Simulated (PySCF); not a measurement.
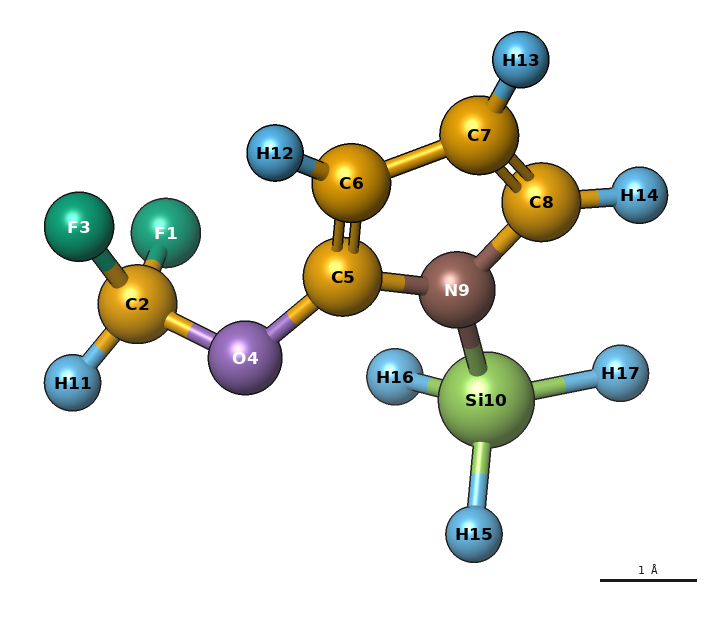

Numbered structure. The computed structure is the end point of a PBE0-D3(BJ)/def2-SVP optimisation. No frequency run is at hand to confirm it as a minimum.

Give the bond lengths. Leave out bonds to hydrogen.

| bond | length (Å) | order |
| --- | --- | --- |
| F1–C2 | 1.342 | single |
| C2–F3 | 1.341 | single |
| C2–O4 | 1.364 | single |
| O4–C5 | 1.370 | single |
| C5–C6 | 1.371 | aromatic |
| C5–N9 | 1.371 | aromatic |
| C6–C7 | 1.427 | aromatic |
| C7–C8 | 1.373 | aromatic |
| C8–N9 | 1.384 | aromatic |
| N9–Si10 | 1.778 | single |

The PBE0-D3(BJ)/def2-SVP geometry optimisation behind this (17 atoms in its input) took 4.3 min (wall time) on one thread of Arm Neoverse N1, with a peak memory of 0.76 GiB. The host was shared with other jobs.
